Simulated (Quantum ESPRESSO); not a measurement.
**FeSb: parallel and opposed starts**

Does FeSb prefer parallel or opposed moments?

Calculated with Quantum ESPRESSO 7.5; PBEsol; plane waves with GBRV 1.5 PBEsol potentials, no spin-orbit coupling.

The database entry behind the starting cell differs from later determinations by our own check (0.1 to 0.3 % short, probably kX units), so it need not match the best structure at ambient conditions.

## 1. The starting structure

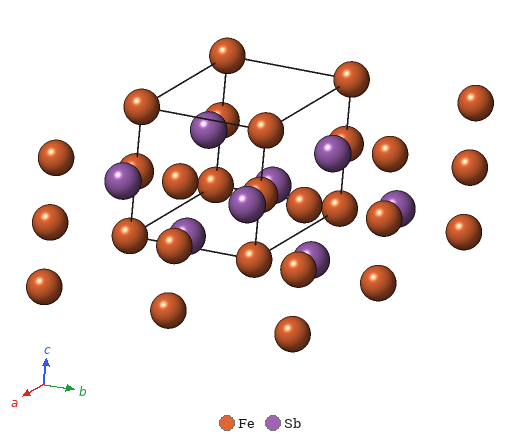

The cell as given, from a free direction (iron orange, antimony purple). 2×2×1 cells are drawn. Some periodic images of atoms are drawn too.

The cell comes from the Crystallography Open Database.

## 2. Start 1: ferro ++

The signs are those of the starting moments on the seeded atoms, the atoms that are given a moment.

pw.in reads:

```
&CONTROL
  calculation = 'scf'
  prefix = 'pwscf'
  outdir = './tmp'
  pseudo_dir = './pseudo'
  disk_io = 'nowf'
/
&SYSTEM
  ibrav = 0
  celldm(1) = 8
  nat = 4
  ntyp = 2
  ecutwfc = 40
  ecutrho = 280
  nbnd = 43
  occupations = 'smearing'
  smearing = 'fd'
  degauss = 0.00734986
  nspin = 2
  starting_magnetization(1) = 0.175
  starting_magnetization(2) = 0
/
&ELECTRONS
  conv_thr = 8d-09
  electron_maxstep = 150
  mixing_beta = 0.3
/
ATOMIC_SPECIES
Fe     55.8450 fe_pbesol_v1.5.uspp.F.UPF
Sb    121.7600 sb_pbesol_v1.4.uspp.F.UPF
CELL_PARAMETERS alat
   0.9590360082476    0.0000000000000    0.0000000000000
  -0.4795180041238    0.8305495462947    0.0000000000000
   0.0000000000000    0.0000000000000    1.2117868774163
ATOMIC_POSITIONS crystal
Fe      0.0000000000    0.0000000000    0.0000000000
Fe      0.0000000000    0.0000000000    0.5000000000
Sb      0.3333333333    0.6666666667    0.2500000000
Sb      0.6666666667    0.3333333333    0.7500000000
K_POINTS automatic
10 10 8 0 0 0
```

Run with:

```
OMP_NUM_THREADS=1 mpirun -n 4 pw.x -nk 4 -in pw.in > pw.out
```

Log:

```text
Program PWSCF v.7.5 starts

     Message from routine setup:
     using ibrav=0 with symmetry is DISCOURAGED, use correct ibrav instead

     K-points division:     npool     =       4
     Subspace diagonalization in iterative solution of the eigenvalue problem:

     G-vector sticks info
     --------------------
     sticks:   dense  smooth     PW     G-vecs:    dense   smooth      PW
     Sum        1147     649    199                39093    16887    2763

     Using Slab Decomposition

     bravais-lattice index     =            0
     lattice parameter (alat)  =       8.0000  a.u.
     unit-cell volume          =     494.1931 (a.u.)^3
     number of atoms/cell      =            4
     number of atomic types    =            2
     number of electrons       =        62.00
     number of Kohn-Sham states=           43
     kinetic-energy cutoff     =      40.0000  Ry
     charge density cutoff     =     280.0000  Ry
     scf convergence threshold =      8.0E-09
     mixing beta               =       0.3000
     number of iterations used =            8  plain     mixing
     Exchange-correlation= SLA  PW   PSX  PSC
                           (   1   4  10   8   0   0   0)

     celldm(1)=   8.000000  celldm(2)=   0.000000  celldm(3)=   0.000000
     celldm(4)=   0.000000  celldm(5)=   0.000000  celldm(6)=   0.000000

     crystal axes: (cart. coord. in units of alat)
               a(1) = (   0.959036   0.000000   0.000000 )
               a(2) = (  -0.479518   0.830550   0.000000 )
               a(3) = (   0.000000   0.000000   1.211787 )

     reciprocal axes: (cart. coord. in units 2 pi/alat)
               b(1) = (  1.042714  0.602011 -0.000000 )
               b(2) = (  0.000000  1.204022  0.000000 )
               b(3) = (  0.000000 -0.000000  0.825228 )

     PseudoPot. # 1 for Fe read from file:
     fe_pbesol_v1.5.uspp.F.UPF
     Pseudo is Ultrasoft + core correction, Zval = 16.0
     Generated by new atomic code, or converted to UPF format
     Using radial grid of  861 points,  6 beta functions with:
                l(1) =   0
                l(2) =   0
                l(3) =   1
                l(4) =   1
                l(5) =   2
                l(6) =   2
     Q(r) pseudized with  8 coefficients,  rinner =    1.000   1.000   1.000
                                                       1.000   1.000

     PseudoPot. # 2 for Sb read from file:
     sb_pbesol_v1.4.uspp.F.UPF
     Pseudo is Ultrasoft + core correction, Zval = 15.0
     Generated by new atomic code, or converted to UPF format
     Using radial grid of  891 points,  6 beta functions with:
                l(1) =   0
                l(2) =   0
                l(3) =   1
                l(4) =   1
                l(5) =   2
                l(6) =   2
     Q(r) pseudized with  8 coefficients,  rinner =    1.350   1.350   1.350
                                                       1.350   1.350

     atomic species   valence    mass     pseudopotential
     Fe               16.00    55.84500     Fe( 1.00)
     Sb               15.00   121.76000     Sb( 1.00)

     Starting magnetic structure
     atomic species   magnetization
     Fe              0.175
     Sb              0.000

     24 Sym. Ops., with inversion, found (12 have fractional translation)

   Cartesian axes

     site n.     atom                  positions (alat units)
         1        Fe     tau(   1) = (   0.0000000   0.0000000   0.0000000  )
         2        Fe     tau(   2) = (   0.0000000   0.0000000   0.6058934  )
         3        Sb     tau(   3) = (  -0.0000000   0.5536997   0.3029467  )
         4        Sb     tau(   4) = (   0.4795180   0.2768498   0.9088402  )

     number of k points=    70  Fermi-Dirac smearing, width (Ry)=  0.0073
                       cart. coord. in units 2pi/alat
        k(    1) = (   0.0000000   0.0000000   0.0000000), wk =   0.0012500
        k(    2) = (   0.0000000   0.0000000   0.1031535), wk =   0.0025000
        k(    3) = (   0.0000000   0.0000000   0.2063069), wk =   0.0025000
        k(    4) = (   0.0000000   0.0000000   0.3094604), wk =   0.0025000
        k(    5) = (   0.0000000   0.0000000  -0.4126138), wk =   0.0012500
        [... 65 further k-points ...]

     Dense  grid:    39093 G-vectors     FFT dimensions: (  45,  45,  54)

     Smooth grid:    16887 G-vectors     FFT dimensions: (  32,  32,  40)

     Check: negative core charge=   -0.000026
     Generating pointlists ...
     new r_m :   0.2499 (alat units)  1.9994 (a.u.) for type    1
     new r_m :   0.2604 (alat units)  2.0828 (a.u.) for type    2

     Initial potential from superposition of free atoms

     starting charge      58.0000, renormalised to      62.0000
     Starting wfcs are   44 randomized atomic wfcs

     Self-consistent Calculation

     iteration #  1     ecut=    40.00 Ry     beta= 0.30
     Davidson diagonalization with overlap
     ethr =  1.00E-02,  avg # of iterations =  5.9

     total energy              =    -867.84293631 Ry
     estimated scf accuracy    <       8.43315474 Ry

     total magnetization       =     3.51 Bohr mag/cell
     absolute magnetization    =     4.08 Bohr mag/cell

     iteration #  2     ecut=    40.00 Ry     beta= 0.30
     Davidson diagonalization with overlap
     ethr =  1.00E-02,  avg # of iterations =  2.6

     total energy              =    -868.29647198 Ry
     estimated scf accuracy    <      11.03109996 Ry

     total magnetization       =     0.76 Bohr mag/cell
     absolute magnetization    =     1.37 Bohr mag/cell

     iteration #  3     ecut=    40.00 Ry     beta= 0.30
     Davidson diagonalization with overlap
     ethr =  1.00E-02,  avg # of iterations =  1.6

     total energy              =    -869.47549492 Ry
     estimated scf accuracy    <       0.71256762 Ry

     total magnetization       =     3.66 Bohr mag/cell
     absolute magnetization    =     4.24 Bohr mag/cell

     [... further iterations left out ...]

     iteration # 11     ecut=    40.00 Ry     beta= 0.30
     Davidson diagonalization with overlap
     ethr =  4.78E-08,  avg # of iterations =  1.9

     total energy              =    -869.59037453 Ry
     estimated scf accuracy    <       0.00000317 Ry

     total magnetization       =     3.27 Bohr mag/cell
     absolute magnetization    =     3.90 Bohr mag/cell

     iteration # 12     ecut=    40.00 Ry     beta= 0.30
     Davidson diagonalization with overlap
     ethr =  5.12E-09,  avg # of iterations =  2.0

     total energy              =    -869.59037518 Ry
     estimated scf accuracy    <       0.00000042 Ry

     total magnetization       =     3.28 Bohr mag/cell
     absolute magnetization    =     3.90 Bohr mag/cell

     iteration # 13     ecut=    40.00 Ry     beta= 0.30
     Davidson diagonalization with overlap
     ethr =  6.85E-10,  avg # of iterations =  2.5

     total energy              =    -869.59037588 Ry
     estimated scf accuracy    <       0.00000004 Ry

     total magnetization       =     3.27 Bohr mag/cell
     absolute magnetization    =     3.90 Bohr mag/cell

     iteration # 14     ecut=    40.00 Ry     beta= 0.30
     Davidson diagonalization with overlap
     ethr =  6.59E-11,  avg # of iterations =  1.8

     Magnetic moment per site  (integrated on atomic sphere of radius R)
     atom   1 (R=0.250)  charge= 14.6250  magn=  1.7523
     atom   2 (R=0.250)  charge= 14.6250  magn=  1.7523
     atom   3 (R=0.260)  charge= 12.1535  magn= -0.0689
     atom   4 (R=0.260)  charge= 12.1535  magn= -0.0689

     End of self-consistent calculation

     Number of k-points >= 100: set verbosity='high' to print the bands.

     the Fermi energy is    14.1828 ev

!    total energy              =    -869.59037592 Ry
     estimated scf accuracy    <          6.9E-09 Ry
     smearing contrib. (-TS)   =      -0.01140222 Ry
     internal energy E=F+TS    =    -869.57897370 Ry

     The total energy is F=E-TS. E is the sum of the following terms:
     one-electron contribution =    -440.18546616 Ry
     hartree contribution      =     255.89755669 Ry
     xc contribution           =    -145.15102875 Ry
     ewald contribution        =    -540.14003548 Ry

     total magnetization       =     3.27 Bohr mag/cell
     absolute magnetization    =     3.90 Bohr mag/cell

     convergence has been achieved in  14 iterations

=------------------------------------------------------------------------------=
   JOB DONE.
=------------------------------------------------------------------------------=
```

It took 2 min on 4 MPI ranks of Intel Xeon at 2.50GHz (Skylake/Cascade Lake), shared host; peak memory 0.62 GiB; 7.8 min of CPU time.

Spin moment in the atom's sphere by atom:

| atom | spin moment in the atom's sphere (μB) |
| --- | --- |
| Fe1 | 1.75 |
| Fe2 | 1.75 |
| Sb3 | -0.07 |
| Sb4 | -0.07 |

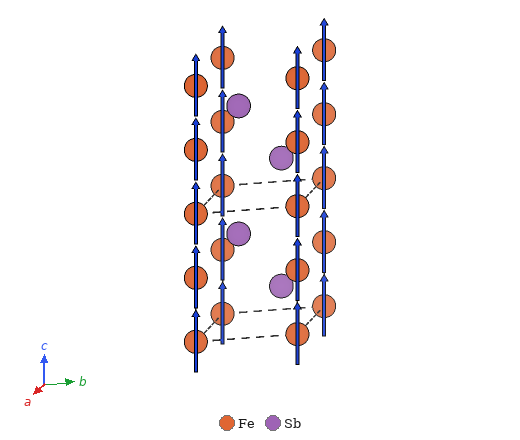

Spin moment in the atom's sphere as arrows, the longest 1.75 μB. Up and down stand for the sign. Arrows give size and sign along the axis of quantisation, drawn up and down the page. 1×1×2 cells are drawn. Some periodic images of atoms are drawn too.

Numbers from this step:

| Property | Result |
| --- | --- |
| smearing term TS | 0.1551 eV |
| magnetization | 3.27 μB |
| absolute magnetization | 3.897 μB |
| final state | ferromagnetic |

## 3. Start 2: antiferro q=(0,1/2,0) +−−+

The cell is doubled to 8 atoms to hold this order. The wavevector q is in fractions of the reciprocal vectors of the crystal's primitive cell, as the cells of these inputs are built from it; moments change sign between cells as cos(2π q·R).

pw.in reads:

```
&CONTROL
  calculation = 'scf'
  prefix = 'pwscf'
  outdir = './tmp'
  pseudo_dir = './pseudo'
  disk_io = 'nowf'
/
&SYSTEM
  ibrav = 0
  celldm(1) = 8
  nat = 8
  ntyp = 3
  ecutwfc = 40
  ecutrho = 280
  nbnd = 77
  occupations = 'smearing'
  smearing = 'fd'
  degauss = 0.00734986
  nspin = 2
  starting_magnetization(1) = 0.175
  starting_magnetization(2) = -0.175
  starting_magnetization(3) = 0
/
&ELECTRONS
  conv_thr = 1.6d-08
  electron_maxstep = 150
  mixing_beta = 0.3
/
ATOMIC_SPECIES
Fe1    55.8450 fe_pbesol_v1.5.uspp.F.UPF
Fe2    55.8450 fe_pbesol_v1.5.uspp.F.UPF
Sb    121.7600 sb_pbesol_v1.4.uspp.F.UPF
CELL_PARAMETERS alat
   0.9590360082476    0.0000000000000    0.0000000000000
  -0.9590360082476    1.6610990925895    0.0000000000000
   0.0000000000000    0.0000000000000    1.2117868774163
ATOMIC_POSITIONS crystal
Fe1     0.0000000000    0.0000000000    0.0000000000
Fe2     0.0000000000    0.5000000000    0.0000000000
Fe2     0.0000000000    0.0000000000    0.5000000000
Fe1     0.0000000000    0.5000000000    0.5000000000
Sb      0.3333333333    0.3333333334    0.2500000000
Sb      0.3333333333    0.8333333333    0.2500000000
Sb      0.6666666667    0.1666666666    0.7500000000
Sb      0.6666666667    0.6666666666    0.7500000000
K_POINTS automatic
10 5 8 0 0 0
```

Log:

```text
[banner, memory and clock lines left out]
Program PWSCF v.7.5 starts

     Message from routine setup:
     using ibrav=0 with symmetry is DISCOURAGED, use correct ibrav instead

     bravais-lattice index     =            0
     lattice parameter (alat)  =       8.0000  a.u.
     unit-cell volume          =     988.3862 (a.u.)^3
     number of atoms/cell      =            8
     number of atomic types    =            3
     number of electrons       =       124.00
     number of Kohn-Sham states=           77
     kinetic-energy cutoff     =      40.0000  Ry
     charge density cutoff     =     280.0000  Ry
     scf convergence threshold =      1.6E-08
     mixing beta               =       0.3000
     number of iterations used =            8  plain     mixing
     Exchange-correlation= SLA  PW   PSX  PSC
                           (   1   4  10   8   0   0   0)

     celldm(1)=   8.000000  celldm(2)=   0.000000  celldm(3)=   0.000000
     celldm(4)=   0.000000  celldm(5)=   0.000000  celldm(6)=   0.000000

     crystal axes: (cart. coord. in units of alat)
               a(1) = (   0.959036   0.000000   0.000000 )
               a(2) = (  -0.959036   1.661099   0.000000 )
               a(3) = (   0.000000   0.000000   1.211787 )

     reciprocal axes: (cart. coord. in units 2 pi/alat)
               b(1) = (  1.042714  0.602011 -0.000000 )
               b(2) = (  0.000000  0.602011  0.000000 )
               b(3) = (  0.000000 -0.000000  0.825228 )

     PseudoPot. # 1 for Fe read from file:
     fe_pbesol_v1.5.uspp.F.UPF
     Pseudo is Ultrasoft + core correction, Zval = 16.0

     PseudoPot. # 2 for Fe read from file:
     fe_pbesol_v1.5.uspp.F.UPF
     Pseudo is Ultrasoft + core correction, Zval = 16.0

     PseudoPot. # 3 for Sb read from file:
     sb_pbesol_v1.4.uspp.F.UPF
     Pseudo is Ultrasoft + core correction, Zval = 15.0

     atomic species   valence    mass     pseudopotential
     Fe1              16.00    55.84500     Fe( 1.00)
     Fe2              16.00    55.84500     Fe( 1.00)
     Sb               15.00   121.76000     Sb( 1.00)

     Starting magnetic structure
     atomic species   magnetization
     Fe1             0.175
     Fe2            -0.175
     Sb              0.000

      8 Sym. Ops., with inversion, found ( 4 have fractional translation)

   Cartesian axes

     site n.     atom                  positions (alat units)
         1        Fe1    tau(   1) = (   0.0000000   0.0000000   0.0000000  )
         2        Fe2    tau(   2) = (  -0.4795180   0.8305495   0.0000000  )
         3        Fe2    tau(   3) = (   0.0000000   0.0000000   0.6058934  )
         4        Fe1    tau(   4) = (  -0.4795180   0.8305495   0.6058934  )
         5        Sb     tau(   5) = (  -0.0000000   0.5536997   0.3029467  )
         6        Sb     tau(   6) = (  -0.4795180   1.3842492   0.3029467  )
         7        Sb     tau(   7) = (   0.4795180   0.2768498   0.9088402  )
         8        Sb     tau(   8) = (   0.0000000   1.1073994   0.9088402  )

     number of k points=    90  Fermi-Dirac smearing, width (Ry)=  0.0073
                       cart. coord. in units 2pi/alat
        k(    1) = (   0.0000000   0.0000000   0.0000000), wk =   0.0025000
        k(    2) = (   0.0000000   0.0000000   0.1031535), wk =   0.0050000
        k(    3) = (   0.0000000   0.0000000   0.2063069), wk =   0.0050000
        k(    4) = (   0.0000000   0.0000000   0.3094604), wk =   0.0050000
        k(    5) = (   0.0000000   0.0000000  -0.4126138), wk =   0.0025000
        [... 85 further k-points ...]

     Dense  grid:    78205 G-vectors     FFT dimensions: (  45,  90,  54)

     Smooth grid:    33761 G-vectors     FFT dimensions: (  32,  64,  40)

     Check: negative core charge=   -0.000026
     Generating pointlists ...
     new r_m :   0.2499 (alat units)  1.9994 (a.u.) for type    1
     new r_m :   0.2499 (alat units)  1.9994 (a.u.) for type    2
     new r_m :   0.2604 (alat units)  2.0828 (a.u.) for type    3

     Initial potential from superposition of free atoms

     starting charge     115.9999, renormalised to     124.0000
     Starting wfcs are   88 randomized atomic wfcs

     Self-consistent Calculation

     iteration #  1     ecut=    40.00 Ry     beta= 0.30
     Davidson diagonalization with overlap
     ethr =  1.00E-02,  avg # of iterations =  3.6

     total energy              =   -1735.62643274 Ry
     estimated scf accuracy    <      16.94181767 Ry

     total magnetization       =    -0.00 Bohr mag/cell
     absolute magnetization    =     7.81 Bohr mag/cell

     iteration #  2     ecut=    40.00 Ry     beta= 0.30
     Davidson diagonalization with overlap
     ethr =  1.00E-02,  avg # of iterations =  3.1

     total energy              =   -1736.56810204 Ry
     estimated scf accuracy    <      22.57543890 Ry

     total magnetization       =    -0.00 Bohr mag/cell
     absolute magnetization    =     2.56 Bohr mag/cell

     [... further iterations left out ...]

     iteration # 16     ecut=    40.00 Ry     beta= 0.30
     Davidson diagonalization with overlap
     ethr =  5.16E-11,  avg # of iterations =  3.3

     total energy              =   -1739.14365176 Ry
     estimated scf accuracy    <       0.00000002 Ry

     total magnetization       =    -0.00 Bohr mag/cell
     absolute magnetization    =     7.60 Bohr mag/cell

     iteration # 17     ecut=    40.00 Ry     beta= 0.30
     Davidson diagonalization with overlap
     ethr =  1.59E-11,  avg # of iterations =  2.0

     Magnetic moment per site  (integrated on atomic sphere of radius R)
     atom   1 (R=0.250)  charge= 14.6239  magn=  1.7142
     atom   2 (R=0.250)  charge= 14.6240  magn= -1.7163
     atom   3 (R=0.250)  charge= 14.6240  magn= -1.7163
     atom   4 (R=0.250)  charge= 14.6239  magn=  1.7142
     atom   5 (R=0.260)  charge= 12.1572  magn=  0.0000
     atom   6 (R=0.260)  charge= 12.1572  magn=  0.0000
     atom   7 (R=0.260)  charge= 12.1572  magn=  0.0000
     atom   8 (R=0.260)  charge= 12.1572  magn=  0.0000

     End of self-consistent calculation

     Number of k-points >= 100: set verbosity='high' to print the bands.

     the Fermi energy is    14.1559 ev

!    total energy              =   -1739.14365176 Ry
     estimated scf accuracy    <       0.00000001 Ry
     smearing contrib. (-TS)   =      -0.02837861 Ry
     internal energy E=F+TS    =   -1739.11527315 Ry

     The total energy is F=E-TS. E is the sum of the following terms:
     one-electron contribution =    -880.37648600 Ry
     hartree contribution      =     511.83217263 Ry
     xc contribution           =    -290.29088883 Ry
     ewald contribution        =   -1080.28007095 Ry

     total magnetization       =    -0.00 Bohr mag/cell
     absolute magnetization    =     7.60 Bohr mag/cell

     convergence has been achieved in  17 iterations
```

It took 15 min on 4 MPI ranks; peak memory 1.6 GiB; 57 min of CPU time.

(Continued in part 2 of 2.)

[Logs and program files are shortened in this print: banners, set-up blocks, solver, clock and traceback lines can be left out without a mark of their own.]

[Logs are printed without paths, hosts, clocks, repeated set-up lines and the standing remarks that a program may print on its own settings, such as how far it seeks lower states.]

[Hosts, paths, dates, database ids (printed as entryN), source tags and the programs' standing remarks are cut or masked in the printed files.]

[Where a cell is said to come from a database of computed structures, the database is the Materials Project.]
